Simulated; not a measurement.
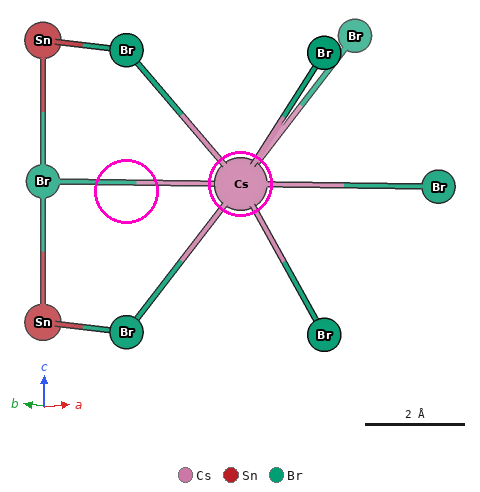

Perfect CsSnBr3. A ball-and-stick model of the atoms within 5.4 Å of one point, in a slice 5.0 Å thick across the line of sight, seen from a free direction.

All numbers below come from an electronic-structure code, DFT, PBEsol, PAW, plane waves. Settings: plane-wave cutoff 420 eV; k-point mesh 1 × 1 × 1; mesh shifted by (0.25, 0.25, 0.25); collinear spin. Fermi-Dirac smearing of 0.01 eV. The axes drawn are those of the host's conventional cell.

A caesium atom is replaced by copper and an extra caesium atom is put between the host's atoms (an interstitial), the two sites 2.9 Å apart at the ringed places, in charge state 0. The supercell has 40 sites, and the atoms are relaxed at the host's cell.

### How do the neighbours respond?

The Cu atom ends with 3 Br at 2.39 to 2.42 Å, 1 Sn at 2.54 Å. The Cs atom starts at a place that has, in the undisturbed host, about 4 Br at 2.87 to 2.88 Å, 2 Cs at 2.87 to 2.88 Å around it and ends with 7 Br at 3.63 to 4.00 Å. Of the host's atoms, a bromine atom moves furthest from its site, by 1.48 Å. The Cu atom itself moves about 5.05 Å from where it was put, the exact value depending on how a shift of the host is counted. The Cs atom itself moves about 2.72 Å from where it was put, the exact value depending on how a shift of the host is counted. The cell's net moment is 1.00 μB.

The relaxed defect, seen from the same direction:

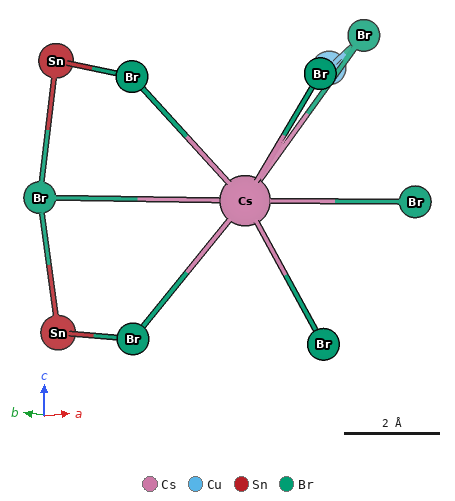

Time and hardware: the PBEsol relaxation behind this (41 atoms in its input) took 80 s (wall time) on one NVIDIA GB300 GPU, with 8 threads of Arm Neoverse V2. Command: `dft run in.yaml --threads 8 --pin off --max-ram 118750MiB --runs-dir r --events-out ev --progress --plain --backend cuda --devices 0,`. The machine was shared with other jobs. The program was a development build.
